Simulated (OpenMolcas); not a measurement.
ZnH2: excited-state calculation (part 1 of 2)

- system: ZnH2, SMILES [ZnH2]
- method: MC-PDFT (ftBLYP)/ANO-S-VDZP (OpenMolcas 26.06)

A bond length was changed on purpose from its optimised value.

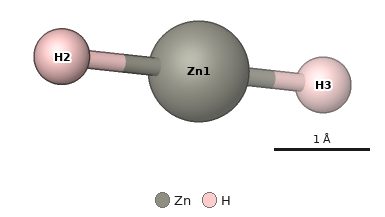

The structure as given in the input (ball-and-stick view, seen at a tilt; atoms are numbered from 1 in the order of the input). Sticks mark near contacts. Bond lengths as drawn: H–Zn 1.54 to 1.70 Å.

## Input file
```
&GATEWAY
Coord
3
angstrom
Zn      -0.063114      -0.156144      -0.051377
H        0.590600       1.324200       0.465500
H       -0.657314      -1.501944      -0.521377
Basis
ANO-S-VDZP
Group
NoSym
&SEWARD
&RASSCF
FileOrb
$CurrDir/step2.RasOrb
Spin
1
Nactel
6 0 0
Inactive
13
Ras2
5
CIRoot
4 4 1
OrbListing
Nothing
&MCPDFT
KSDFT
FT:BLYP
Lambda
0.25
```

Command:
```bash
export MOLCAS_MEM=1860
pymolcas step10.inp > step10.log
```

## Log
```
--- Start Module: gateway ---

                                              &GATEWAY

                       available to each process: 1.9 GB of memory, 1 thread

++    Symmetry information:
      ---------------------

                    Character Table for C1

                             E
                    a        1  x, y, xy, Rz, z, xz, Ry, yz, Rx, I
--

++    Basis set information:
      ----------------------

      Basis set label: ZN.ANO-S...5S4P2D1F.

      Electronic valence basis set:
      ------------------
      Associated Effective Charge  30.000000 au
      Associated Actual Charge     30.000000 au
      Nuclear Model: Point charge

      Shell  nPrim  nBasis  Cartesian Spherical Contaminant
         s      17       5        X
         p      12       4        X
         d       9       2                 X
         f       4       1                 X

      Basis set label: H.ANO-S...2S1P.

      Electronic valence basis set:
      ------------------
      Associated Effective Charge   1.000000 au
      Associated Actual Charge      1.000000 au
      Nuclear Model: Point charge

      Shell  nPrim  nBasis  Cartesian Spherical Contaminant
         s       7       2        X
         p       3       1        X
--

++    Molecular structure info:
      -------------------------

                    ************************************************
                    **** Cartesian Coordinates / bohr, angstrom ****
                    ************************************************

     Center  Label                x              y              z                     x              y              z
        1      ZN1             -0.119268      -0.295069      -0.097088             -0.063114      -0.156144      -0.051377
        2      H2               1.116072       2.502375       0.879668              0.590600       1.324200       0.465500
        3      H3              -1.242143      -2.838263      -0.985260             -0.657314      -1.501944      -0.521377

                    ***************************************
                    *    InterNuclear Distances / bohr    *
                    ***************************************

               1 ZN1           2 H2            3 H3
    1 ZN1      0.000000
    2 H2       3.210267        0.000000
    3 H3       2.918481        6.128748        0.000000

                    *******************************************
                    *    InterNuclear Distances / angstrom    *
                    *******************************************

               1 ZN1           2 H2            3 H3
    1 ZN1      0.000000
    2 H2       1.698800        0.000000
    3 H3       1.544393        3.243194        0.000000
--

            Nuclear Potential Energy             19.78750297 au

--- Stop Module: gateway /rc=_RC_ALL_IS_WELL_ ---

--- Start Module: seward ---

                                              &SEWARD

                       available to each process: 1.9 GB of memory, 1 thread

               SEWARD will generate:
                  Multipole Moment integrals up to order  2
                  Kinetic Energy integrals
                  Nuclear Attraction integrals (point charge)
                  One-Electron Hamiltonian integrals
                  Velocity integrals
                  Orbital angular momentum around ( -0.1175  -0.2912  -0.0957 )
                  Velocity quadrupole around ( -0.1175  -0.2912  -0.0957 )
                  Two-Electron Repulsion integrals

                   Integrals are discarded if absolute value <: 1.00E-14
                   Integral cutoff threshold is set to       <: 1.00E-16

            Nuclear Potential Energy             19.78750297 au

      Basis set specifications :
      Symmetry species         a
      Basis functions           44

--- Stop Module: seward /rc=_RC_ALL_IS_WELL_ ---
--- Module seward spent 1 second ---

--- Start Module: rasscf ---

                                              &RASSCF

                       available to each process: 1.9 GB of memory, 1 thread

      Header of the ONEINT file:
      --------------------------

      OrdInt status: non-squared

      Cartesian coordinates in angstrom:
      -----------------------------------------------------
      No.  Label        X            Y            Z
      -----------------------------------------------------
       1   ZN1       -0.06311400  -0.15614400  -0.05137700
       2   H2         0.59060000   1.32420000   0.46550000
       3   H3        -0.65731400  -1.50194400  -0.52137700
      -----------------------------------------------------
      Nuclear repulsion energy =   19.78750297

++    Wave function specifications:
      -----------------------------

      Number of closed shell electrons          26
      Number of electrons in active shells       6
      Max number of holes in RAS1 space          0
      Max nr of electrons in RAS3 space          0
      Number of inactive orbitals               13
      Number of active orbitals                  5
      Number of secondary orbitals              26
      Spin quantum number                      0.0
      State symmetry                             1
--

++    Orbital specifications:
      -----------------------

      Symmetry species                           1
                                                 a
      Frozen orbitals                            0
      Inactive orbitals                         13
      Active orbitals                            5
      RAS1 orbitals                              0
      RAS2 orbitals                              5
      RAS3 orbitals                              0
      Secondary orbitals                        26
      Deleted orbitals                           0
      Number of basis functions                 44
--

++    CI expansion specifications:
      ----------------------------

      Number of CSFs                            50
      Number of spin combinations               55
      Number of determinants                   100
      Number of root(s) required                 4
      Root chosen for geometry opt.              4
      CI roots used                              1     2     3     4
      weights                                0.250 0.250 0.250 0.250
      highest root included in the CI            4
      max. size of the explicit Hamiltonian     50
--

++    Optimization specifications:
      ----------------------------

      RASSCF algorithm: Conventional
      Maximum number of macro iterations       200
      Maximum number of SX iterations          100
      Threshold for RASSCF energy            1.000E-08
      Threshold for max MO rotation          1.000E-01
      Threshold for max BLB element          1.000E-04
      Level shift parameter                  5.000E-01
      Make Quasi-Newton update
--

      The MO-coefficients are taken from the file:
      step2.RasOrb
      Title: RASSCF average (pseudo-natural) orbitals

      Total molecular charge    0.00

      ************************************************************************************************************************
      *                                            Wave function control section                                             *
      ************************************************************************************************************************

                                         RASSCF iterations: Energy and convergence statistics
                                         ----------------------------------------------------

          iter iter root      energy       change     param      element    value   shift minimum  type update hh:mm:ss
 Nr of preliminary CI iterations:   1
      Total energies have been shifted. Add                -1000.00 au
        1   1    9    0  -778.69795184    0.00E+00   4.59E-02   14  23 1 -9.79E-03*  0.22   0.00    SX    NO    0:00:00
        2   1    9    0  -778.69859721   -6.45E-04*  3.97E-02   16  20 1 -3.32E-03*  0.21   0.00    SX    NO    0:00:00
        3   1    8    0  -778.69868701   -8.98E-05*  3.57E-02   18  22 1 -1.18E-03*  0.21   0.00    SX    NO    0:00:00
        4   1    8    0  -778.69870748   -2.05E-05* -3.02E-02   12  30 1 -1.10E-03*  0.21   0.00    SX    NO    0:00:00
        5   1    8    0  -778.69871518   -7.70E-06*  6.72E-02   12  30 1  9.34E-04*  0.21   1.56    QN   YES    0:00:00
        6   1    8    0  -778.69872299   -7.81E-06*  3.90E-02   16  20 1  2.37E-04*  0.21   1.28    QN   YES    0:00:00
        7   1    8    0  -778.69872501   -2.02E-06*  3.69E-02   18  22 1  2.36E-04*  0.21   2.02    LS   YES    0:00:00
        8   1    7    0  -778.69872572   -7.12E-07*  1.08E-02   18  20 1 -2.53E-04*  0.21   1.10    QN   YES    0:00:00
        9   1    7    0  -778.69872648   -7.60E-07*  9.43E-03   18  20 1 -1.70E-04*  0.21   1.89    LS   YES    0:00:00
       10   1    6    0  -778.69872670   -2.18E-07*  1.17E-03   18  20 1 -9.70E-05   0.21   1.02    QN   YES    0:00:00
       11   1    6    0  -778.69872680   -1.01E-07*  1.37E-03   18  20 1 -5.48E-05   0.21   2.17    LS   YES    0:00:00
       12   1    6    0  -778.69872684   -4.47E-08*  3.11E-03   14  44 1 -3.02E-05   0.21   1.07    QN   YES    0:00:00
       13   1    5    0  -778.69872685   -9.77E-09   5.41E-04   10  22 1  9.73E-06   0.21   1.29    QN   YES    0:00:00
      Convergence after 13 iterations
       14   1    5    0  -778.69872685   -1.11E-09   5.41E-04   11  33 1  4.57E-06   0.21   1.29    QN   YES    0:00:00

      ************************************************************************************************************************
                                                      Wave function printout:
                       occupation of active orbitals, and spin coupling of open shells (u,d: Spin up or down)
      ************************************************************************************************************************

      Note: transformation to natural orbitals
      has been made, which may change the order of the CSFs.

      printout of CI-coefficients larger than  0.05 for root  1
      energy=   -1778.961977
      conf/sym  11111     Coeff  Weight
             1  22200  -0.98934 0.97878
             3  22020   0.05176 0.00268
             4  22u0d   0.07263 0.00528
            26  20202   0.09958 0.00992

      printout of CI-coefficients larger than  0.05 for root  2
      energy=   -1778.617106
      conf/sym  11111     Coeff  Weight
             1  22200   0.08230 0.00677
             3  22020   0.05647 0.00319
             4  22u0d   0.42688 0.18223
             6  22002  -0.10212 0.01043
             9  2u20d  -0.85020 0.72284
            13  2ud02  -0.13894 0.01930
            26  20202   0.22106 0.04887

      printout of CI-coefficients larger than  0.05 for root  3
      energy=   -1778.613113
      conf/sym  11111     Coeff  Weight
             7  2u2d0   0.95588 0.91371
            10  2udud   0.22702 0.05154
            11  2uudd   0.13981 0.01955
            14  2u0d2   0.11602 0.01346

      printout of CI-coefficients larger than  0.05 for root  4
      energy=   -1778.602711
      conf/sym  11111     Coeff  Weight
             1  22200   0.07371 0.00543
             3  22020   0.10046 0.01009
             4  22u0d   0.75509 0.57016
             6  22002  -0.16194 0.02623
             9  2u20d   0.47602 0.22660
            13  2ud02   0.18132 0.03288
            23  20220  -0.05457 0.00298
            26  20202   0.34862 0.12154

      Natural orbitals and occupation numbers for root  1
      sym 1:   1.999483   1.979526   1.990503   0.006510   0.023979

      Natural orbitals and occupation numbers for root  2
      sym 1:   1.998602   0.581088   1.962881   0.018160   1.439269

      Natural orbitals and occupation numbers for root  3
      sym 1:   1.999740   1.000126   1.902007   0.999988   0.098139

      Natural orbitals and occupation numbers for root  4
      sym 1:   1.999859   1.963311   0.758046   0.033594   1.245190

      ************************************************************************************************************************
      *                                                    Final results                                                     *
      ************************************************************************************************************************

++    Final optimization conditions:
      ------------------------------

      Average CI energy                           -1778.69872685
      RASSCF energy for state  4                  -1778.60271135
      Super-CI energy                                -0.00000000
      RASSCF energy change                           -0.00000000
      Max change in MO coefficients              -4.166E-04
      Max non-diagonal density matrix element     5.412E-04
      Maximum BLB matrix element                  4.565E-06
      (orbital pair  11,  33 in symmetry   1)
      Norm of electronic gradient            1.708E-01
--

      Final state energy(ies):
      ------------------------

::    RASSCF root number  1 Total energy:  -1778.96197668
::    RASSCF root number  2 Total energy:  -1778.61710634
::    RASSCF root number  3 Total energy:  -1778.61311304
::    RASSCF root number  4 Total energy:  -1778.60271135
      Von Neumann Entropy (Root   1) =  0.12532

      Mulliken population analysis for root number:  1
      -----------------------------------------------

++    Molecular charges:
      ------------------

      Mulliken charges per centre
      ---------------------------

                ZN1     H2      H3
      Total   29.2397  1.3821  1.3782

      N-E      0.7603 -0.3821 -0.3782

      Total electronic charge=   32.000000

      Total            charge=   -0.000000
--

      Expectation values of various properties for root number:  1
      -----------------------------------------------------------

++    Molecular properties:
      ---------------------

      Charge (e):
                      =   -0.0000
      Dipole Moment (debye):
      Origin of the operator (angstrom)=   -0.0622   -0.1541   -0.0507
                   X= -1.0591E-01               Y= -2.3931E-01               Z= -8.3313E-02           Total=  2.7464E-01
      Quadrupole Moment (debye*angstrom):
      Origin of the operator (angstrom)=   -0.0622   -0.1541   -0.0507
                  XX= -1.6313E+01              XY= -3.0784E+00              XZ= -1.0919E+00              YY= -2.1939E+01
                  YZ= -2.4341E+00              ZZ= -1.5797E+01
      In traceless form (debye*angstrom)
                  XX=  2.5547E+00              XY= -4.6175E+00              XZ= -1.6379E+00              YY= -5.8839E+00
                  YZ= -3.6512E+00              ZZ=  3.3293E+00
--

      LoProp population analysis for root number:  1
      -----------------------------------------------

++    LoProp analysis:
      ----------------

++    Static properties:
      ------------------

      LoProp Charges per center

                   ZN1      H2       H3
      Nuclear     30.0000   1.0000   1.0000
      Electronic -29.0519  -1.4636  -1.4845

      Total        0.9481  -0.4636  -0.4845
--

      Natural Bond Order analysis for root number:  1

++    Natural Bond Order analysis
      ---------------------------
      Based on LoProp computed density
      -------------------------------------------------------------------------------------
      Atom A       Atom B       Bond Order
      -------------------------------------------------------------------------------------
      NBO located      1.016 non-bonded electrons on atom ZN1
      NBO located      0.994 non-bonded electrons on atom ZN1
      NBO located      0.995 non-bonded electrons on atom ZN1
      NBO located      1.004 non-bonded electrons on atom ZN1
      NBO located      1.003 non-bonded electrons on atom ZN1
      NBO located      1.002 non-bonded electrons on atom ZN1
      NBO located      0.999 non-bonded electrons on atom ZN1
      NBO located      0.999 non-bonded electrons on atom ZN1
      NBO located      1.000 non-bonded electrons on atom ZN1
      NBO located      1.000 non-bonded electrons on atom ZN1
      NBO located      1.000 non-bonded electrons on atom ZN1
      NBO located      1.000 non-bonded electrons on atom ZN1
      NBO located      1.000 non-bonded electrons on atom ZN1
      NBO located      1.000 non-bonded electrons on atom ZN1
      The remaining    2.439 electrons are to be considered as diffuse
--

--

      Von Neumann Entropy (Root   2) =  0.94880

      Mulliken population analysis for root number:  2
      -----------------------------------------------

++    Molecular charges:
      ------------------

      Mulliken charges per centre
      ---------------------------

                ZN1     H2      H3
      Total   29.3588  1.3471  1.2941

      N-E      0.6412 -0.3471 -0.2941

      Total electronic charge=   32.000000

      Total            charge=   -0.000000
--

      Expectation values of various properties for root number:  2
      -----------------------------------------------------------

++    Molecular properties:
      ---------------------
```

The OpenMolcas run behind this (3 atoms in its input) took 4.5 s (wall time) on one thread of Arm Neoverse V2. The host was shared with other jobs, which can slow a run.
